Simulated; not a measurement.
# Stretching a chain: linear Ni chain

Runs of a linear Ni chain, by RPBE; each point is a run of its own.

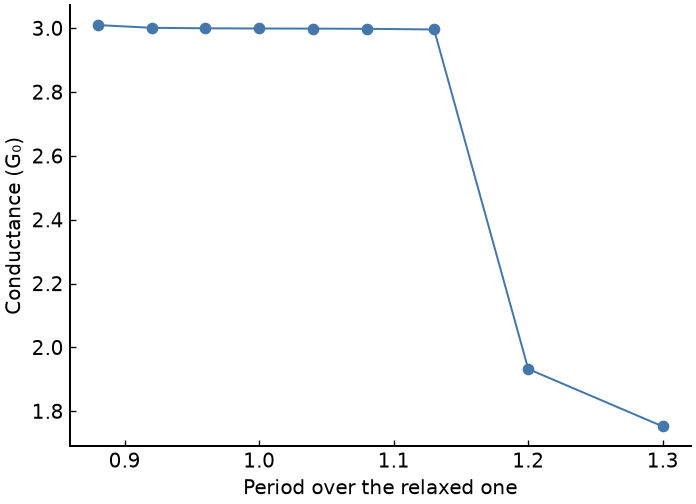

At the relaxed period the conductance is 3.00 G₀; squeezed to 0.88 of it the chain has 3.01 and drawn out to 1.30 it has 1.75. The atoms stay evenly spaced along the axis here, where a real chain might bend, pair up or break. The values count the open channels of a perfect chain, without contacts. Thermal smearing or an odd number of channels over both spins keeps some of them from being whole numbers.

| Period over the relaxed one | Conductance (G₀) |
| --- | --- |
| 0.88 | 3.01 |
| 0.92 | 3.00 |
| 0.96 | 3.00 |
| 1 | 3.00 |
| 1.04 | 3.00 |
| 1.08 | 3.00 |
| 1.13 | 3.00 |
| 1.2 | 1.93 |
| 1.3 | 1.75 |

Unless a measurement is named, the values are calculated.

Measured cost of this study's runs, whether or not they are used above (SCF and transmission, RPBE, spin-polarised, Ni, 1 atom, cutoff 420 eV), all on 4 threads of Arm Neoverse V1, shared host:

| k-mesh | wall time |
| --- | --- |
| 1×1×42 | 23 s |
| 1×1×40 | 24 s |
| 1×1×38 | 26 s |
| 1×1×37 | 23 s |
| 1×1×35 | 23 s |
| 1×1×34 | 24 s |
| 1×1×32 | 29 s |
| 1×1×31 | 30 s |
| 1×1×28 | 67 s |
